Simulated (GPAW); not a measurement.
# Na chain with an Ag atom on top of one atom: one junction, four ways to compute it

The conductance of a Na chain with an Ag atom on top of one atom at zero bias, for electrons of each energy, on one geometry (GPAW), by PBE and DZP basis; PBE and SZP basis; PBE and SZ basis; RPBE and DZP basis. SZ, SZP and DZP are atomic-orbital bases of growing size. The atoms stand where they were built, without relaxation. Both spins are treated alike.

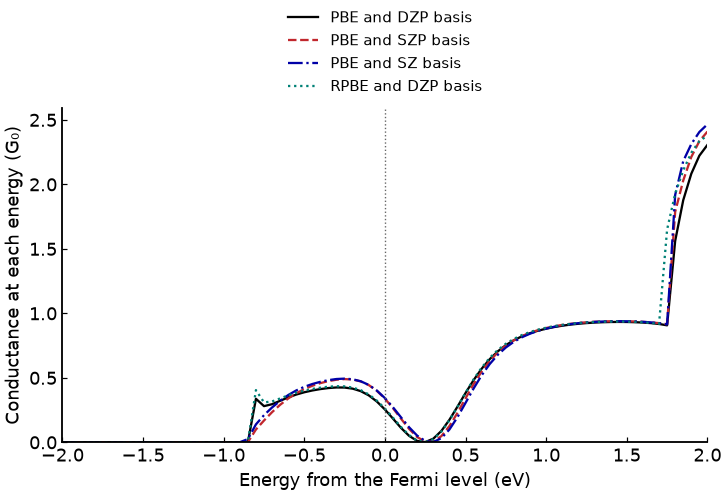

```
               run  conductance at the Fermi level (G₀ = 2e²/h)
 PBE and DZP basis                                        0.254
 PBE and SZP basis                                        0.338
  PBE and SZ basis                                        0.342
RPBE and DZP basis                                        0.261
```

At the Fermi level the largest conductance, 0.342 G₀ (PBE and SZ basis), is 1.3 times the smallest, 0.254 G₀ (PBE and DZP basis). The largest difference from the first one anywhere in the window is 0.74 G₀.

Wall times in the study that this comes from, which may hold more runs than are used here (GPAW, transmission, Na13Ag, 14 atoms, k-mesh 1×1×2, transverse mesh 1×1), all on 1 thread of Arm Neoverse V1, shared host:

| level | basis | wall time |
| --- | --- | --- |
| PBE, LCAO | dzp | 83 s |
| PBE, LCAO | szp(dzp) | 61 s |
| PBE, LCAO | sz(dzp) | 46 s |
| RPBE, LCAO | dzp | 84 s |
